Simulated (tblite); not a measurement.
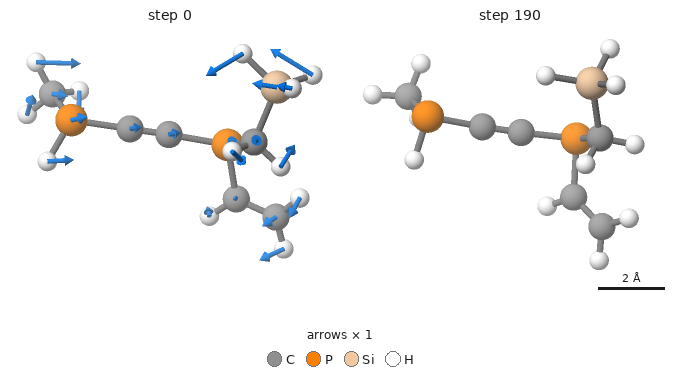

The structure of C6H12P2Si before (left) and after (right) a relaxation, at one scale. The blue arrows give the displacements, at their true length.

Style: ball-and-stick. Shown at a tilt.

Computed with GFN2-xTB geometry optimisation, gas phase (tblite 0.8.0). 

What changed between the two?

The energy falls by 35.4 kcal/mol in 190 geometry steps. An H atom moves most after the best rigid fit: 1.54 Å. By element the largest moves are H 1.54 Å, Si 0.78 Å, P 0.61 Å, C 0.57 Å. Among the contacts that change: C–P 1.834 → 1.765 Å, H–P 1.473 → 1.407 Å, C–Si 1.859 → 1.906 Å, H–Si 1.495 → 1.466 Å. Among the angles between lasting bonds that change: C–P–H 111.9° → 94.5°, C–P–C 112.3° → 98.7°, C–P–C 108.6° → 95.7°. Among other motions, groups turn about C–P by about 40°, C–P by about 20°.

Time and hardware: the GFN2-xTB geometry optimisation behind this (21 atoms in its input) needed 1.8 s of wall time on one thread of Arm Neoverse V2, with a peak memory of 0.18 GiB. The host was shared with other jobs.
